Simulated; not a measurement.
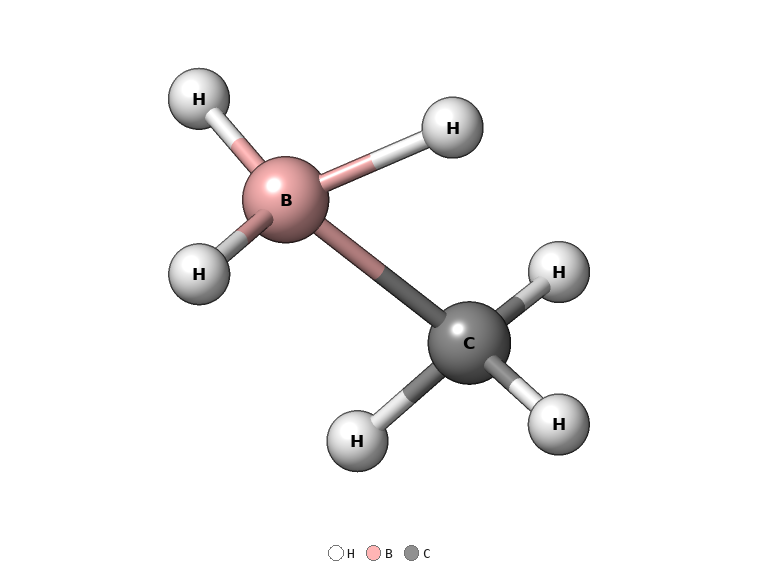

Charge 0, doublet. Harmonic vibrations computed with UKS PBE0-D4/def2-TZVP at a stationary point of the same level.

> How many imaginary frequencies does it have?

A minimum: no imaginary frequency, and the lowest mode lies at 257 cm⁻¹.

> How many vibrational modes are there, and where do they lie?

18 modes: 257, 528, 567, 578, 811, 875, 931, 1003, 1189, 1205, 1369, 1463, 2086, 2576, 2659, 2980, 3157, 3216 cm⁻¹.

Time and hardware: the PBE0-D4/def2-TZVP vibrational analysis behind this (8 atoms in its input) took 45 s of wall time on 2 threads (processor not recorded). The program was a development build.
